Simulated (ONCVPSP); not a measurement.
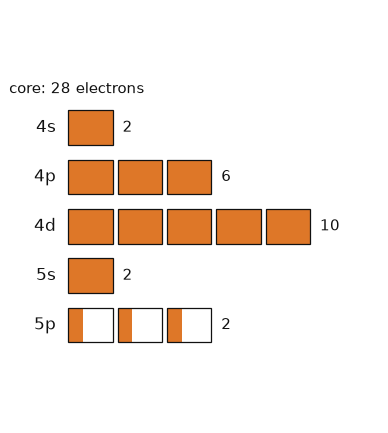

Figure 1. The valence shells of the reference configuration: a box for each of the 2l + 1 orbitals, shaded by the share of the shell that is filled, with the electron count at the right. The shells are those of the unaltered input.

**Run report: Sb, pseudopotential generation**

System: antimony (Sb, Z = 51), core [Ar] 3d10, reference valence 4s2 4p6 4d10 5s2 5p2 (an ion of charge +1), valence charge 23. (This line and the method describe the unaltered input from which the odd one was made.)
Method: ONCV potential, revPBE, scalar-relativistic, made with ONCVPSP 4.0.1.

## What the run reported

- outcome: refused by the program
- hardware: 1 CPU thread, shared host

## What went wrong

This input holds a deliberate fault: occupation of the last valence shell set to 0.00. The generator stopped with the message “test_data: f <= 0.0, reference configuration line 11”.

## The input
```
# ATOM AND REFERENCE CONFIGURATION
# atsym  z   nc   nv     iexc    psfile
  Sb 51.00    6    5  -102130      upf
#
#   n    l    f
    1    0    2.00
    2    0    2.00
    2    1    6.00
    3    0    2.00
    3    1    6.00
    3    2   10.00
    4    0    2.00
    4    1    6.00
    4    2   10.00
    5    0    2.00
    5    1    0.00
#
# PSEUDOPOTENTIAL AND OPTIMIZATION
# lmax
    2
#
#   l,   rc,      ep,       ncon, nbas, qcut
    0    1.15    0.00    4    8   10.80
    1    1.55    0.00    4    8    9.40
    2    1.45    0.00    5   10   10.60
#
# LOCAL POTENTIAL
# lloc, lpopt,  rc(5),   dvloc0
    4    5    1.15    0.00
#
# VANDERBILT-KLEINMAN-BYLANDER PROJECTORs
# l, nproj, debl
    0    2    3.80
    1    3    0.50
    2    2    1.20
#
# MODEL CORE CHARGE
# icmod, fcfact, rcfact
    3    5.00    1.20
#
# LOG DERIVATIVE ANALYSIS
# epsh1, epsh2, depsh
   -7.00    5.00    0.04
#
# OUTPUT GRID
# rlmax, drl
    6.00    0.01
#
# TEST CONFIGURATIONS
# ncnf
    4
# nvcnf
#   n    l    f
    5
    4    0    2.00
    4    1    6.00
    4    2   10.00
    5    0    2.00
    5    1    3.00
#
    5
    4    0    2.00
    4    1    6.00
    4    2   10.00
    5    0    2.00
    5    1    1.00
#
    5
    4    0    2.00
    4    1    6.00
    4    2   10.00
    5    0    2.00
    5    1    0.00
#
    5
    4    0    2.00
    4    1    6.00
    4    2   10.00
    5    0    0.00
    5    1    5.00
#
```

Launched with:
```bash
oncvpsp.x < Sb.dat > Sb.out
```

## Log (extracts)
```
ONCVPSP  (Optimized Norm-Conservinng Vanderbilt PSeudopotential)
scalar-relativistic version 4.0.1

ONCVPSP  (Optimized Norm-Conservinng Vanderbilt PSeudopotential)
scalar-relativistic version 4.0.1 03/01/2019

While it is not required under the terms of the GNU GPL, it is
suggested that you cite D. R. Hamann, Phys. Rev. B 88, 085117 (2013)
in any publication utilizing these pseudopotentials.

test_data: f <= 0.0, reference configuration line  11
ERROR: test_data found   1 ERROR; stopping
```

The ONCVPSP run behind this lasted 0.01 s of wall time on one thread (processor not recorded).
